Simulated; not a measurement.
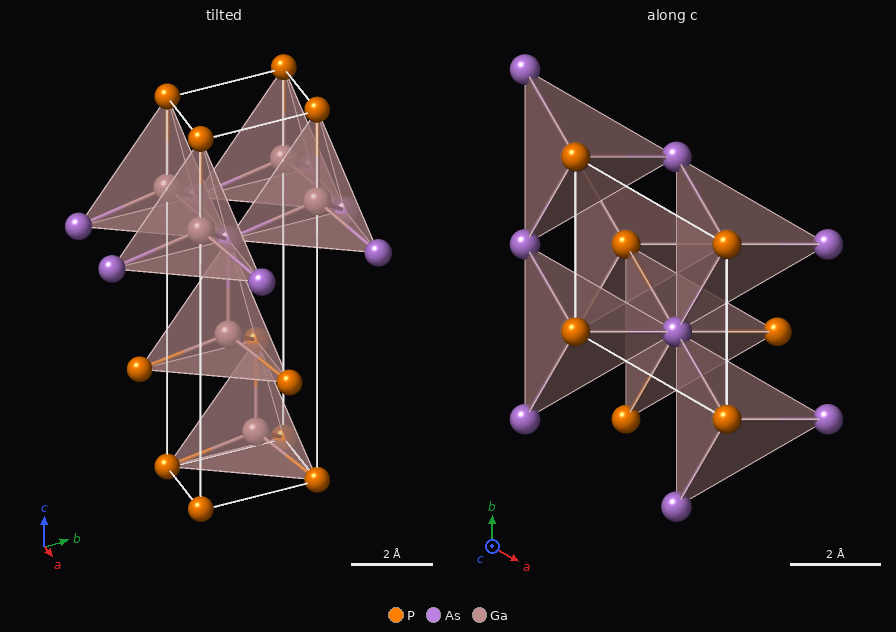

Structure drawing (polyhedral), viewed slightly off an axis and along the c axis. The frame is the conventional unit cell; atoms at its boundary are shown with their periodic copies. Some atoms of the next cells are drawn as well.

Ga₃AsP₂, space group P3m1 (No. 156), a = 3.906 Å, b = 3.906 Å, c = 9.562 Å, α = 90.00°, β = 90.00°, γ = 120.00°. Starting structure: a structure type filled with these elements by a generator (whether the compound takes this form wasn't checked). Earlier steps of the study may have refined or changed the cell and positions. It was the input of a calculation with the program.

This one geometry was computed with an electronic-structure code (DFT, plane waves, PAW) at five levels of theory: PBE, PBE with spin-orbit coupling, r2SCAN, PBE0 and HSE06. It was relaxed beforehand with r2SCAN.

Which level gives the highest pressure at this volume, and what does that say about its equilibrium volume?

Answer. Highest: PBE (2.6 GPa) and PBE with spin-orbit coupling (2.6 GPa), which points to the largest equilibrium volume. Lowest, with the smallest volume: r2SCAN (0.0 GPa) and PBE0 (0.4 GPa). Levels within 0.5 GPa of each other can't be told apart.

How does the band gap change with the level of theory?

Answer. PBE with spin-orbit coupling: a gap of 1.14 eV, direct; PBE: a gap of 1.22 eV, direct; r2SCAN: a gap of 1.63 eV, indirect; HSE06: a gap of 2.06 eV, indirect; PBE0: a gap of 2.70 eV, indirect.

Collect the results in a table.

Answer.
| level | cutoff (eV) | k-mesh of the run's cell | gap (eV) | pressure (GPa) |
| --- | --- | --- | --- | --- |
| PBE | 420 | 12×12×4 | 1.22 | 2.6 |
| PBE with spin-orbit coupling | 420 | 12×12×4 | 1.14 | 2.6 |
| r2SCAN | 500 | 12×12×4 | 1.63 | 0.0 |
| PBE0 | 420 | 6×6×2 | 2.70 | 0.4 |
| HSE06 | 420 | 6×6×2 | 2.06 | 0.6 |

Gaps are taken on the k-mesh, the band path or extra points of each run.

Run times: 5 timed runs behind this (inputs of 6 atoms) took 7.9 to 70 s of wall time each (median 37 s), on 4 threads of Intel Xeon 6975P-C (Granite Rapids). For example: PBE band structure, 7.9 s; r2SCAN single point, 13 s; PBE0 single point, 65 s; HSE06 single point, 70 s. Launch command: `dft run input.yaml --threads 4 --pin off --max-ram 6451MiB --backend cpu --events-out ev --progress --plain --runs-dir out`. The times give a sense of scale, and aren't a controlled comparison. The hosts were shared, and the program was a development build.
